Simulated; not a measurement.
**Geometry relaxation, with input and output: SiHCl2**

System: SiHCl2, multiplicity 2.
Method: PBE0/def2-SVP, UKS.

Figures and captions count atoms from 1; the log counts them from 0 in places.

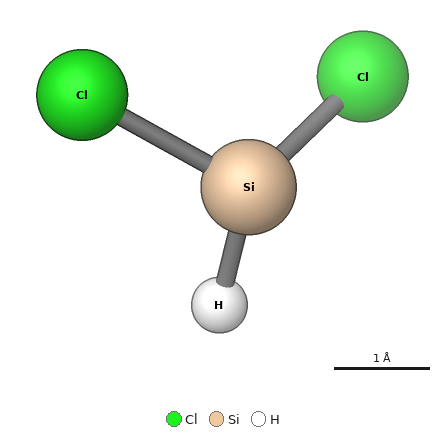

Fig. 1: The input geometry (ball-and-stick view, seen at a tilt). Bond lengths as drawn: Cl–Si 2.04 Å and H–Si 1.48 Å.

Input
```yaml
crystal:
  periodic: [false, false, false]
  atoms:
    - {symbol: Cl, position_ang: [-1.036100, -0.393400, 1.609300]}
    - {symbol: Si, position_ang: [0.136800, -0.071700, -0.028900]}
    - {symbol: Cl, position_ang: [-0.799200, 1.196800, -1.324000]}
    - {symbol: H, position_ang: [0.352000, -1.362200, -0.711200]}
basis:
  gaussian: {orbitals: def2-SVP}
magnetization: {spin_polarized: true, initial_magnetization: 1}
hamiltonian: {xc: {name: PBE0}}
relax: {}
```

Run on 1 thread of Arm Neoverse V2, 112 GiB of memory available, shared host.

Launched with:
```bash
dft run molecule.yaml --threads 1 --pin off --max-ram 3480MiB --events-out events.jsonl --progress --plain --runs-dir runs
```

The program's output
```
The last accepted step is kept in runs//last_step.txt (removed where the run ends without a failure and the disk answers)
Functional definition: PBE0
  name "PBE0"
  parameter a = 0.25
  parameter kappa = 0.804
  parameter beta = 0.06672455060314922
  exchange = (1 - a)*pbe_x(kappa = kappa, mu = beta*pi^2/3) + a*exact_x
  correlation = pbe_c(beta = beta)
572 factors; integrals over basis functions are off by at most 1.2e-4 eV
mean field evaluation 1: about -32918.1543 eV, gradient 7.5e0 eV
mean field evaluation 2: about -32918.2789 eV, gradient 6.4e0 eV
mean field evaluation 4: about -32918.5077 eV, gradient 2.7e-1 eV
mean field evaluation 8: about -32918.5088 eV, gradient 5.2e-3 eV
mean field -32918.50879610 eV, -1209.7328852899 hartree, gradient 2.9e-5 eV, S^2 0.751715; 0 other end points of the search recorded, 0 dependent functions left out
the calculation of the forces begins
reference -32918.50881533 eV, -1209.7328859965 hartree; 25, 24 occupied and 34, 35 virtual orbitals, 572 factors
relax step   1: F+E_penalty+E_count = -32918.50879610 eV  Δ(F+E_penalty+E_count) = +0.000e0 eV  max|allowed force component| = 4.351e-1 eV/Å  Δτ_max = 0.0000 Å  (24 SCF iters, accepted)
these checks for a lower state are left out or cut short: starts, cluster_reference, orbital_swaps, neighbouring_geometries, increment
572 factors; integrals over basis functions are off by at most 1.3e-4 eV
mean field evaluation 16: about -32918.5159 eV, gradient 1.2e0 eV
mean field -32918.52328357 eV, -1209.7334176947 hartree, gradient 1.6e-5 eV, S^2 0.751806; 0 other end points of the search recorded, 0 dependent functions left out
the calculation of the forces begins
reference -32918.52330280 eV, -1209.7334184014 hartree; 25, 24 occupied and 34, 35 virtual orbitals, 572 factors
relax step   2: F+E_penalty+E_count = -32918.52328357 eV  Δ(F+E_penalty+E_count) = -1.449e-2 eV  max|allowed force component| = 1.224e-1 eV/Å  Δτ_max = 0.0270 Å  (25 SCF iters, accepted)
these checks for a lower state are left out or cut short: starts, cluster_reference, orbital_swaps, neighbouring_geometries, increment
572 factors; integrals over basis functions are off by at most 1.3e-4 eV
mean field -32918.52389013 eV, -1209.7334399855 hartree, gradient 1.7e-5 eV, S^2 0.751824; 0 other end points of the search recorded, 0 dependent functions left out
the calculation of the forces begins
reference -32918.52390935 eV, -1209.7334406917 hartree; 25, 24 occupied and 34, 35 virtual orbitals, 572 factors
relax step   3: F+E_penalty+E_count = -32918.52389013 eV  Δ(F+E_penalty+E_count) = -6.066e-4 eV  max|allowed force component| = 2.693e-2 eV/Å  Δτ_max = 0.0074 Å  (25 SCF iters, accepted)
these checks for a lower state are left out or cut short: starts, cluster_reference, orbital_swaps, neighbouring_geometries, increment
572 factors; integrals over basis functions are off by at most 1.3e-4 eV
mean field -32918.52392456 eV, -1209.7334412507 hartree, gradient 6.0e-5 eV, S^2 0.751819; 0 other end points of the search recorded, 0 dependent functions left out
the calculation of the forces begins
reference -32918.52394379 eV, -1209.7334419572 hartree; 25, 24 occupied and 34, 35 virtual orbitals, 572 factors
relax step   4: F+E_penalty+E_count = -32918.52392456 eV  Δ(F+E_penalty+E_count) = -3.443e-5 eV  max|allowed force component| = 1.720e-3 eV/Å  Δτ_max = 0.0023 Å  (19 SCF iters, accepted)
572 factors; integrals over basis functions are off by at most 1.3e-4 eV
mean field evaluation 32: about -32918.1362 eV, gradient 7.8e0 eV
```

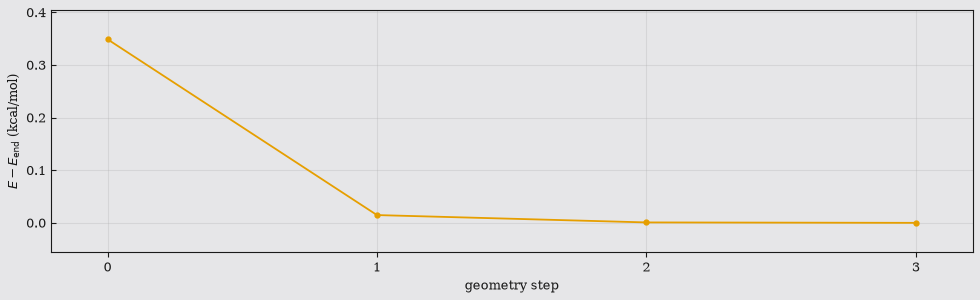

Fig. 2: Progress of the relaxation, step by step (the first geometry is step 0 here and step 1 in the log).

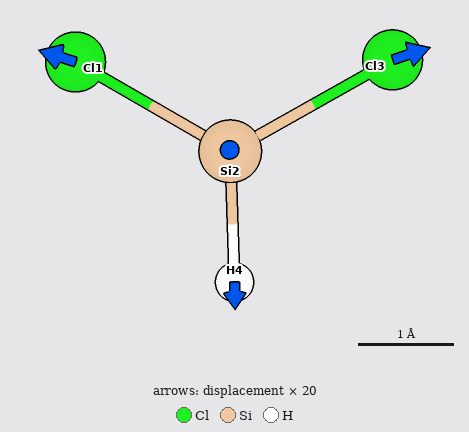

Fig. 3: The starting structure with the displacements as blue arrows, magnified 20 times (ball-and-stick view, seen on its broad side). The two geometries are laid on each other by the best rigid fit. The largest moves after the best rigid fit, 0.022 Å, are those of Cl1 and Cl3. By element the largest moves are Cl 0.022 Å, H 0.015 Å, Si 0.011 Å. Distances before and after: Cl1–Si2 2.040 → 2.064 Å, Si2–H4 1.476 → 1.497 Å. Over 3 geometry steps the energy falls by 0.35 kcal/mol. Largest force component: 0.44 eV/Å at the start, 0.0017 eV/Å at the end. (Atoms are counted from 1 in the order of the input.)

```
mean field -32918.52392456 eV, -1209.7334412507 hartree, gradient 6.0e-5 eV, S^2 0.751819; 1 other end points of the search recorded, 0 dependent functions left out
the calculation of the forces begins
reference -32918.52394379 eV, -1209.7334419572 hartree; 25, 24 occupied and 34, 35 virtual orbitals, 572 factors
Total energy: -32918.52394379 eV, -1209.7334419572 hartree
Atom 0 at    -1.043752    -0.399287     1.628522 Å, force    -0.000085    -0.000789    -0.000394 eV/Å
Atom 1 at     0.145622    -0.065814    -0.024985 Å, force     0.001720    -0.000007     0.000122 eV/Å
Atom 2 at    -0.804030     1.210197    -1.340225 Å, force    -0.000074    -0.000762    -0.000448 eV/Å
Atom 3 at     0.355660    -1.375595    -0.718112 Å, force    -0.001562     0.001558     0.000719 eV/Å
Dipole moment:     0.219456    -0.118007    -0.046255 e Å
```

Trajectory as extended XYZ (Å, eV, eV/Å), 4 frames, from step=1 to step=4
```
4
Properties=species:S:1:pos:R:3:forces:R:3 step=1 energy=-32918.50880
Cl   -1.0361   -0.3934    1.6093   -0.2662  -0.0902   0.3827
Si    0.1368   -0.0717   -0.0289    0.4351   0.1333   0.1090
Cl   -0.7992    1.1968   -1.3240   -0.2109   0.2889  -0.3153
H     0.3520   -1.3622   -0.7112    0.0420  -0.3320  -0.1764
4
Properties=species:S:1:pos:R:3:forces:R:3 step=2 energy=-32918.52328
Cl   -1.0424   -0.4034    1.6335    0.0233   0.0140  -0.0580
Si    0.1432   -0.0675   -0.0261   -0.0443   0.1224   0.0625
Cl   -0.8018    1.2120   -1.3462    0.0151  -0.0426   0.0459
H     0.3545   -1.3716   -0.7160    0.0059  -0.0938  -0.0505
4
Properties=species:S:1:pos:R:3:forces:R:3 step=3 energy=-32918.52389
Cl   -1.0442   -0.3994    1.6275    0.0096   0.0019  -0.0026
Si    0.1478   -0.0655   -0.0246   -0.0269   0.0090   0.0026
Cl   -0.8046    1.2093   -1.3399    0.0091  -0.0018   0.0042
H     0.3544   -1.3749   -0.7179    0.0083  -0.0091  -0.0042
4
Properties=species:S:1:pos:R:3:forces:R:3 step=4 energy=-32918.52393
Cl   -1.0438   -0.3993    1.6285   -0.0001  -0.0008  -0.0004
Si    0.1456   -0.0658   -0.0250    0.0017   0.0000   0.0001
Cl   -0.8040    1.2102   -1.3402   -0.0001  -0.0008  -0.0004
H     0.3557   -1.3756   -0.7181   -0.0016   0.0016   0.0007
```

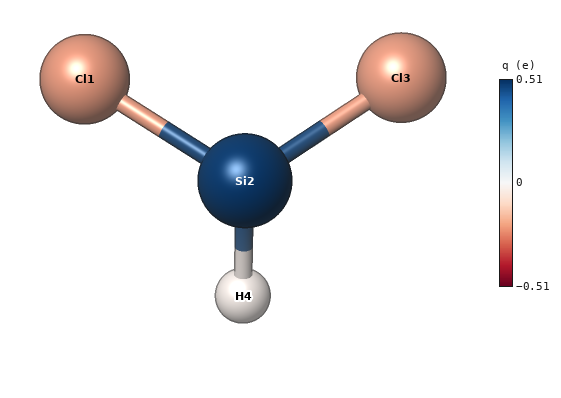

Fig. 4: Mulliken charges, as the colour of each atom (ball-and-stick view, seen at a tilt; atoms are numbered from 1 in the order of the input). By element: Cl −0.23, Si +0.49 and H −0.03 e.

Summary

- outcome: converged
- total energy: −1209.733442 hartree
- basis functions: 59
- largest force: 0.002 eV/Å
- ⟨S²⟩: 0.752
- SCF solution under orbital rotations: stable
- dipole moment: 1.22 D
- wall time: 11 s
- peak memory: 0.15 GiB
